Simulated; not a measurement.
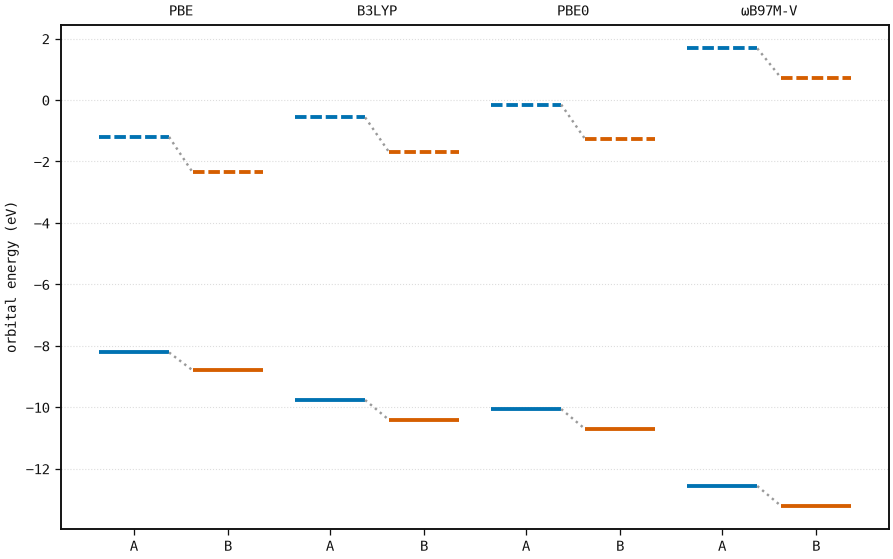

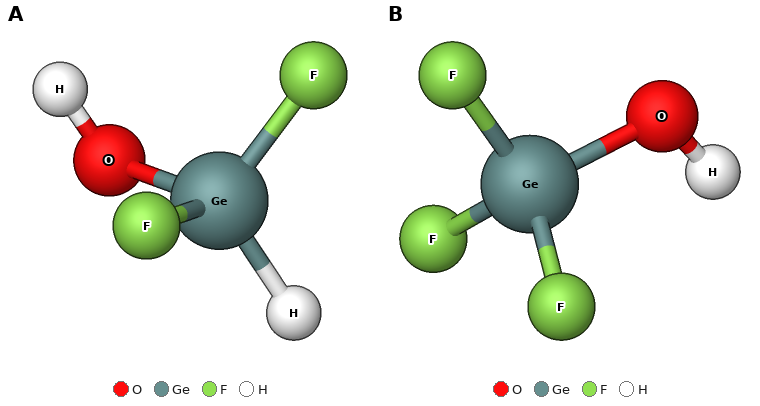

One change: A, GeH₂OF₂ (SMILES [OH][GeH]([F])[F]), becomes B, GeHOF₃ (SMILES [OH][Ge]([F])([F])[F]). H on Ge is replaced by F. HOMO (solid) and LUMO (dashed) computed in def2-TZVPP at PBE0-D4/def2-TZVP geometries, both minima by their frequencies, gas phase. Empty levels above zero depend strongly on the basis.

> What does the change do to HOMO and LUMO?

PBE: the HOMO falls by 0.58 eV, the LUMO falls by 1.15 eV, and the separation goes from 7.02 to 6.45 eV. B3LYP: the HOMO falls by 0.64 eV, the LUMO falls by 1.11 eV, and the separation goes from 9.20 to 8.72 eV. PBE0: the HOMO falls by 0.64 eV, the LUMO falls by 1.10 eV, and the separation goes from 9.91 to 9.45 eV. ωB97M-V: the HOMO falls by 0.64 eV, the LUMO falls by 0.95 eV, and the separation goes from 14.25 to 13.94 eV.

> Do the functionals agree on the effect?

They agree on the direction for both levels; the HOMO shift lies between −0.64 and −0.58 eV and the LUMO shift between −1.15 and −0.95 eV, while the separations themselves differ by up to 7.5 eV between functionals.
